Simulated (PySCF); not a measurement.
# C7H9B: runs on many settings, part 2 of 2

PySCF 2.14.0. Atoms count from 0. Earlier steps stand in the parts before.

## 6. J couplings: BLYP/6-31G

The job: settings as JSON, then the geometry in Å.

```
{"job": {"kind": "j", "xc": "BLYP", "basis": "6-31G", "scf": {"damp": 0.2}}, "charge": 0, "multiplicity": 1}
C      1.084694     2.923597     0.234041
C      0.890885     1.750231     0.073566
C      0.629303     0.363202    -0.104901
C      1.627662    -0.412773    -0.473117
C      2.579943    -1.206139    -0.832293
B     -0.807345    -0.194418     0.138096
C     -1.109805    -1.731974    -0.034626
C     -1.934924     0.807946     0.595016
H      1.257261     3.949260     0.369548
H      3.209851    -1.703435    -0.111316
H      2.796685    -1.404107    -1.870420
H     -1.292329    -2.177411     0.943865
H     -0.305840    -2.297196    -0.500268
H     -2.018720    -1.900103    -0.610212
H     -1.714121     1.184878     1.594365
H     -1.969735     1.689141    -0.044497
H     -2.930464     0.371331     0.623243
```

With the program's defaults for keys left out, this is: BLYP/6-31G indirect spin-spin coupling, non-relativistic, gas phase.

Output:

```text
damping 0.20 in the first 6 cycles
final grid: 138016 points
cycle   1  E = -296.5327046967  dE =  8.329e-01  |g| = 7.361e-01  |ddm| = 4.550e+00
cycle   2  E = -296.5437544681  dE = -1.105e-02  |g| = 7.069e-01  |ddm| = 1.560e+00
cycle   3  E = -296.4461351344  dE =  9.762e-02  |g| = 9.032e-01  |ddm| = 1.718e+00
cycle   4  E = -295.9449151792  dE =  5.012e-01  |g| = 1.577e+00  |ddm| = 2.737e+00
cycle   5  E = -294.9641491540  dE =  9.808e-01  |g| = 2.245e+00  |ddm| = 5.858e+00
cycle   6  E = -284.7972765045  dE =  1.017e+01  |g| = 4.839e+00  |ddm| = 1.200e+01
cycle   7  E = -232.0170359557  dE =  5.278e+01  |g| = 6.922e+00  |ddm| = 1.147e+02
cycle   8  E = -267.2573269204  dE = -3.524e+01  |g| = 6.220e+00  |ddm| = 1.981e+02
cycle   9  E = -295.5057459648  dE = -2.825e+01  |g| = 2.042e+00  |ddm| = 1.600e+02
cycle  10  E = -291.7588697415  dE =  3.747e+00  |g| = 3.316e+00  |ddm| = 7.054e+00
cycle  11  E = -294.5523815856  dE = -2.794e+00  |g| = 1.996e+00  |ddm| = 5.559e+00
cycle  12  E = -295.8718645154  dE = -1.319e+00  |g| = 1.416e+00  |ddm| = 3.200e+00
cycle  13  E = -296.6347612362  dE = -7.629e-01  |g| = 3.836e-01  |ddm| = 1.620e+00
cycle  14  E = -296.6267184864  dE =  8.043e-03  |g| = 4.448e-01  |ddm| = 1.016e+00
cycle  15  E = -296.6853240887  dE = -5.861e-02  |g| = 8.766e-02  |ddm| = 6.690e-01
cycle  16  E = -296.6875151780  dE = -2.191e-03  |g| = 4.214e-02  |ddm| = 1.731e-01
cycle  17  E = -296.6880150051  dE = -4.998e-04  |g| = 9.704e-03  |ddm| = 4.648e-02
cycle  18  E = -296.6880513435  dE = -3.634e-05  |g| = 2.648e-03  |ddm| = 1.955e-02
cycle  19  E = -296.6880523709  dE = -1.027e-06  |g| = 1.776e-03  |ddm| = 4.488e-03
cycle  20  E = -296.6880531428  dE = -7.719e-07  |g| = 7.215e-04  |ddm| = 2.710e-03
cycle  21  E = -296.6880532848  dE = -1.421e-07  |g| = 9.969e-05  |ddm| = 9.252e-04
cycle  22  E = -296.6880532868  dE = -2.009e-09  |g| = 5.729e-05  |ddm| = 2.033e-04
cycle  23  E = -296.6880532878  dE = -9.876e-10  |g| = 1.216e-05  |ddm| = 9.146e-05
converged SCF energy = -296.6880532878

Indirect spin-spin couplings (Hz)
  i      j    bonds     total        FC       PSO       DSO        SD
  0 C    1 C    1    181.282   177.101     4.053     0.128         -
  0 C    2 C    2      8.106     8.500    -0.271    -0.123         -
  0 C    3 C    3      4.678     5.788    -1.042    -0.068         -
  0 C    4 C    4     -0.587    -0.449    -0.081    -0.057         -
  0 C    5 B    3      1.944     2.170    -0.110    -0.069    -0.048
  0 C    6 C    4      0.615     0.629     0.041    -0.055         -
  0 C    8 H    1    229.559   229.509    -0.569     0.619         -
  0 C    9 H    5      2.942     3.104     0.033    -0.195         -
  0 C   10 H    5      2.928     3.091     0.033    -0.196         -
  1 C    2 C    1     79.467    81.200    -2.011     0.278         -
  1 C    3 C    2     -5.192    -5.533     0.323     0.018         -
  1 C    4 C    3      6.968     6.935     0.081    -0.047         -
  1 C    5 B    2     -2.327    -2.402     0.058     0.036    -0.018
  1 C    6 C    3      2.923     2.916     0.047    -0.040         -
  1 C    7 C    3      1.889     1.865    -0.020     0.044         -
  1 C    8 H    2     34.452    32.114     3.492    -1.154         -
  1 C    9 H    4     -6.364    -6.287     0.096    -0.172         -
  1 C   10 H    4     -6.359    -6.282     0.096    -0.173         -
  1 C   12 H    4     -0.166    -0.121     0.125    -0.170         -
  1 C   13 H    4      0.250     0.332     0.116    -0.198         -
  1 C   14 H    4      0.288     0.128    -0.033     0.193         -
  1 C   15 H    4      0.276     0.044    -0.064     0.296         -
  2 C    3 C    1     87.682    93.793    -6.359     0.247         -
  2 C    4 C    2      3.983     4.627    -0.520    -0.124         -
  2 C    5 B    1     70.266    71.209    -1.399     0.313     0.143
  2 C    6 C    2      5.605     5.659    -0.082     0.028         -
  2 C    7 C    2      4.965     4.990    -0.060     0.035         -
  2 C    8 H    3      3.694     4.085     0.056    -0.447         -
  2 C    9 H    3      8.862     9.137     0.082    -0.357         -
  2 C   10 H    3      8.834     9.110     0.081    -0.357         -
  2 C   11 H    3      0.224     0.308     0.034    -0.117         -
  2 C   12 H    3      4.113     4.134    -0.161     0.140         -
  2 C   13 H    3      3.045     3.175     0.072    -0.203         -
  2 C   14 H    3     -0.303    -0.323    -0.052     0.072         -
  2 C   15 H    3      1.201     1.167    -0.087     0.121         -
  2 C   16 H    3      7.207     7.363     0.112    -0.267         -
  3 C    4 C    1    103.973   110.065    -6.254     0.162         -
  3 C    5 B    2     -0.444    -1.068     0.258     0.011     0.355
  3 C    6 C    3      1.059     1.098    -0.071     0.033         -
  3 C    7 C    3      2.644     2.512     0.181    -0.050         -
  3 C    8 H    4     -3.572    -3.031    -0.265    -0.275         -
  3 C    9 H    2     -7.196    -5.495    -1.212    -0.489         -
  3 C   10 H    2     -7.114    -5.412    -1.213    -0.490         -
  3 C   11 H    4      1.099     1.159     0.022    -0.083         -
  3 C   12 H    4      0.180    -0.082    -0.127     0.389         -
  3 C   13 H    4      0.568     0.673     0.072    -0.176         -
  3 C   14 H    4      0.793     0.884     0.094    -0.184         -
  3 C   15 H    4      0.531     0.603     0.118    -0.190         -
  3 C   16 H    4      0.696     0.811     0.136    -0.252         -
  4 C    5 B    3      2.718     2.884    -0.132    -0.059     0.024
  4 C    6 C    4      0.249     0.251     0.007    -0.010         -
  4 C    7 C    4      0.597     0.623     0.025    -0.052         -
  4 C    8 H    5      0.515     0.697     0.033    -0.215         -
  4 C    9 H    1    178.240   176.635     0.899     0.706         -
  4 C   10 H    1    178.259   176.654     0.900     0.706         -
  4 C   11 H    5     -0.659    -0.585     0.050    -0.124         -
  4 C   12 H    5      0.340     0.194    -0.067     0.213         -
  4 C   13 H    5     -0.405    -0.299     0.078    -0.184         -
  4 C   14 H    5     -0.693    -0.579     0.077    -0.191         -
  4 C   15 H    5     -0.502    -0.388     0.083    -0.197         -
  4 C   16 H    5      0.246     0.363     0.094    -0.211         -
  5 B    6 C    1     65.732    66.905    -1.629     0.211     0.246
  5 B    7 C    1     65.265    66.501    -1.684     0.212     0.237
  5 B    8 H    4     -1.530    -1.215     0.004    -0.314    -0.006
  5 B    9 H    4     -0.902    -0.668    -0.001    -0.223    -0.011
  5 B   10 H    4     -0.890    -0.659     0.000    -0.223    -0.009
  5 B   11 H    2     -1.477    -1.428    -0.124    -0.100     0.176
  5 B   12 H    2     -5.676    -5.172    -0.388    -0.181     0.066
  5 B   13 H    2     -2.362    -2.063    -0.257    -0.155     0.114
  5 B   14 H    2     -2.019    -1.974    -0.124    -0.097     0.176
  5 B   15 H    2     -3.221    -3.014    -0.213    -0.127     0.133
  5 B   16 H    2     -3.696    -3.103    -0.434    -0.210     0.051
  6 C    7 C    2      3.402     3.572    -0.165    -0.004         -
  6 C    8 H    5     -0.224    -0.103     0.085    -0.206         -
  6 C    9 H    5     -0.530    -0.467     0.021    -0.084         -
  6 C   10 H    5     -0.544    -0.475     0.018    -0.087         -
  6 C   11 H    1    133.282   130.996     1.585     0.702         -
  6 C   12 H    1    141.455   139.394     1.354     0.706         -
  6 C   13 H    1    137.417   135.229     1.502     0.685         -
  6 C   14 H    3      0.608     0.735     0.084    -0.212         -
  6 C   15 H    3      2.145     2.313     0.105    -0.273         -
  6 C   16 H    3      3.889     3.868    -0.035     0.057         -
  7 C    8 H    5     -0.208    -0.091     0.024    -0.140         -
  7 C    9 H    5     -0.599    -0.504     0.079    -0.175         -
  7 C   10 H    5     -0.602    -0.506     0.080    -0.176         -
  7 C   11 H    3     -0.153    -0.103     0.003    -0.054         -
  7 C   12 H    3      6.571     6.782     0.126    -0.338         -
  7 C   13 H    3      1.591     1.617    -0.026     0.000         -
  7 C   14 H    1    134.223   131.967     1.538     0.718         -
  7 C   15 H    1    137.732   135.570     1.446     0.716         -
  7 C   16 H    1    139.907   137.795     1.437     0.674         -
  8 H    9 H    6     -2.523    -1.974     0.186    -0.735         -
  8 H   10 H    6     -2.521    -1.971     0.187    -0.736         -
  8 H   11 H    6     -0.471     0.015     0.261    -0.747         -
  8 H   12 H    6     -0.550    -0.021     0.289    -0.818         -
  8 H   13 H    6     -0.508    -0.018     0.271    -0.761         -
  8 H   14 H    6     -0.236     0.060     0.003    -0.299         -
  8 H   15 H    6     -0.182     0.041    -0.069    -0.154         -
  8 H   16 H    6     -0.637    -0.043     0.307    -0.902         -
  9 H   10 H    2    -23.362   -21.716     1.760    -3.406         -
  9 H   11 H    6      1.398     1.605     0.067    -0.274         -
  9 H   13 H    6      0.420     0.954     0.318    -0.852         -
  9 H   14 H    6      1.296     1.631     0.182    -0.517         -
  9 H   15 H    6      0.602     1.088     0.299    -0.786         -
  9 H   16 H    6     -0.576    -0.132     0.288    -0.732         -
 10 H   11 H    6      1.087     1.581     0.281    -0.775         -
 10 H   12 H    6      0.265     0.078    -0.191     0.378         -
 10 H   13 H    6      0.598     0.950     0.179    -0.531         -
 10 H   14 H    6      1.124     1.616     0.301    -0.793         -
 10 H   15 H    6      0.828     1.188     0.203    -0.563         -
 10 H   16 H    6     -0.622    -0.194     0.276    -0.704         -
 11 H   12 H    2    -18.374   -17.129     1.060    -2.306         -
 11 H   13 H    2    -22.231   -21.137     1.184    -2.277         -
 11 H   14 H    4      2.348     2.520     0.026    -0.198         -
 11 H   15 H    4      1.420     2.275     0.557    -1.413         -
 12 H   13 H    2    -15.045   -13.676     1.048    -2.418         -
 12 H   14 H    4     -1.459    -0.643     0.526    -1.341         -
 12 H   15 H    4      1.089     1.860     0.497    -1.268         -
 12 H   16 H    4     -0.340     0.454     0.511    -1.305         -
 13 H   14 H    4      2.082     2.796     0.470    -1.184         -
 13 H   15 H    4     -0.294     0.123     0.229    -0.646         -
 13 H   16 H    4      0.514     0.013    -0.446     0.947         -
 14 H   15 H    2    -22.660   -21.680     1.109    -2.090         -
 14 H   16 H    2    -17.671   -16.367     1.097    -2.401         -
 15 H   16 H    2    -15.355   -13.972     1.064    -2.447         -
```

Run time: 25 s. Hardware: 1 thread of Arm Neoverse V1, shared host; peak memory 0.49 GiB.

This basis has no tight s functions, so the Fermi-contact terms are rough.

Beyond four bonds or across contacts, the largest of 1 Hz or more: C0–H9 2.9 Hz, C0–H10 2.9 Hz, H8–H9 -2.5 Hz, H8–H10 -2.5 Hz.

A choice of the couplings up to four bonds, sorted by the number of bonds, with means over like pairs; isotopes 11B, 13C, 1H:

| pair | bonds | J (Hz) | Fermi contact (Hz) |
| --- | --- | --- | --- |
| C0–H8 | 1 | 229.6 | 229.5 |
| C0–C1 | 1 | 181.3 | 177.1 |
| C4–H9 | 1 | 178.2 | 176.6 |
| C6–H11 | 1 | 137.3 | 135.2 |
| C3–C4 | 1 | 104.0 | 110.1 |
| C2–C3 | 1 | 87.7 | 93.8 |
| C1–C2 | 1 | 79.5 | 81.2 |
| C2–B5 | 1 | 70.3 | 71.2 |
| B5–C6 | 1 | 65.5 | 66.7 |
| C1–H8 | 2 | 34.5 | 32.1 |
| H9–H10 | 2 | -23.4 | -21.7 |
| H11–H12 | 2 | -18.6 | -17.3 |
| C0–C2 | 2 | 8.1 | 8.5 |
| C3–H9 | 2 | -7.2 | -5.5 |
| C2–C6 | 2 | 5.3 | 5.3 |
| C1–C3 | 2 | -5.2 | -5.5 |
| C2–C4 | 2 | 4.0 | 4.6 |
| C6–C7 | 2 | 3.4 | 3.6 |
| C2–H9 | 3 | 8.8 | 9.1 |
| C1–C4 | 3 | 7.0 | 6.9 |
| C0–C3 | 3 | 4.7 | 5.8 |
| C2–H8 | 3 | 3.7 | 4.1 |
| C4–B5 | 3 | 2.7 | 2.9 |
| C2–H11 | 3 | 2.6 | 2.6 |
| C6–H14 | 3 | 2.4 | 2.5 |
| C1–C6 | 3 | 2.4 | 2.4 |
| C0–B5 | 3 | 1.9 | 2.2 |
| C1–H9 | 4 | -6.4 | -6.3 |
| C3–H8 | 4 | -3.6 | -3.0 |
| B5–H8 | 4 | -1.5 | -1.2 |

Means hide unlike values in this fixed geometry: C2–H11 from -0.3 to 7.2 Hz; C6–H14 from -0.2 to 6.6 Hz. They hold only if the pairs exchange fast.

The spin-dipole term was solved for some atoms only; pairs without it lack that part.

Quadrupole couplings from the field gradients of the same density:

| atom | isotope | eQq/h (MHz) | η |
| --- | --- | --- | --- |
| B5 | 11B | 4.427 | 0.17 |

Joined with the shifts from before (PBE/pcSseg-0, unscaled), the couplings predict the line list below for 400 MHz. Couplings to quadrupolar nuclei are left out.

¹H NMR δ 5.00 (d, J = 2.5 Hz, 2H), 2.77 (t, J = 2.5 Hz, 1H), 1.25 (s, 6H). The letters are first-order; like nuclei with unlike couplings give more lines.

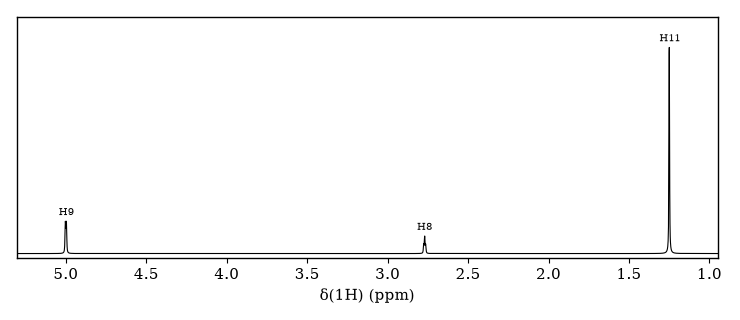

Simulated proton spectrum at 400 MHz, by exact diagonalisation of each spin system; lines 1.2 Hz wide, exchangeable protons uncoupled.

## 7. Side by side: NMR shifts

Shifts (ppm) of some atoms, chosen among heavy atoms and hydrogens apart, means over like atoms, with basis size and wall time:

| run | C3 | C2 | C0 | C1 | C4 | H8 | H11 | functions | time |
| --- | --- | --- | --- | --- | --- | --- | --- | --- | --- |
| PBE/pcSseg-0 | 237.8 | 97.5 | 92.5 | 84.2 | 75.7 | 2.77 | 1.25 | 90 | 14 s |
| KT3/ANO-RCC-VDZP | 216.0 | 84.1 | 71.4 | 68.5 | 60.7 | 3.09 | 0.92 | 157 | 1.8 min |

## 8. Outcome

What follows sums up all 2 parts.

| quantity | value |
| --- | --- |
| lowest singlet (OLYP/def2-SVP) | 4.32 eV (287 nm), f = 0.000 |
| brightest single state of those computed | state 3, 4.52 eV, f = 0.159 |
| lowest triplet | 3.24 eV |
| ¹³C shifts against TMS (PBE/pcSseg-0, means over atoms taken as alike) | 237.8, 97.5, 92.5, 84.2, 75.7, 17.2 ppm |
| ¹H shifts against TMS (PBE/pcSseg-0, means over atoms taken as alike) | 5.00, 2.77, 1.25 ppm |
| shieldings of B (PBE/pcSseg-0) | B5 20.7 ppm |
| largest coupling of the table (BLYP/6-31G) | ¹J(C,H) C0–H8, 229.6 Hz |
| range of the shift of C3 | 216.0 to 237.8 ppm |
| property runs in this session | 5, of which 0 failed and 1 gave unsound results |

What this shows: Single values in the summary come from the first sound run of each kind (OLYP/def2-SVP; PBE/pcSseg-0; BLYP/6-31G), which need not be the best level. The lowest singlet, at 4.32 eV, is HOMO−1→LUMO 0.93 and is dark; of the 6 states computed, the strongest absorption comes from state 3 at 4.52 eV. The lowest triplet lies 1.08 eV below the lowest singlet. At PBE/pcSseg-0: The widest tensor belongs to C1: span 276 ppm, with a paramagnetic part of -168 ppm. In the run at BLYP/6-31G, the largest coupling of the table is C0–H8, 229.6 Hz, of which the Fermi-contact term gives 229.5 Hz. Couplings across rotatable bonds belong to this one conformer; where others are populated, the observed values are averages. Among the atoms with a shift in every run: Across the 2 runs the shift of C3 moves most, between 216.0 (KT3/ANO-RCC-VDZP) and 237.8 ppm (PBE/pcSseg-0). Couplings from bases without tight functions are rough.
